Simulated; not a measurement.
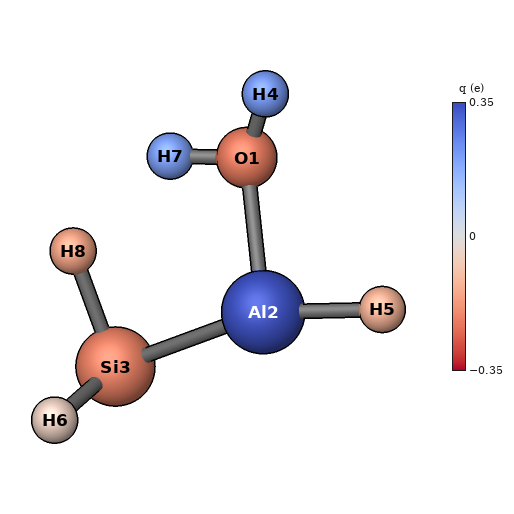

Atoms are coloured by their Mulliken charges. The geometry was computed by an optimisation with PBE-D4/def2-SVP. No frequency run is at hand to confirm it as a minimum. Level of theory: RKS PBE-D4/def2-SVP.

Q: Which atom carries the highest charge (most positive or least negative)?

A: Al2 (0.34 e).

Q: And the lowest?

A: O1 (−0.22 e).

List the Mulliken charges.

| atom | value (e) |
| --- | --- |
| O1 | −0.22 |
| Al2 | 0.34 |
| Si3 | −0.21 |
| H4 | 0.21 |
| H5 | −0.12 |
| H6 | −0.05 |
| H7 | 0.20 |
| H8 | −0.15 |

Mulliken values depend strongly on the basis set and can even reverse the polarity of a bond.

Time and hardware: the run behind this (8 atoms in its input) took 21 s of wall time on 2 threads of Arm Neoverse V2. The host was shared with other jobs. The program was a development build.
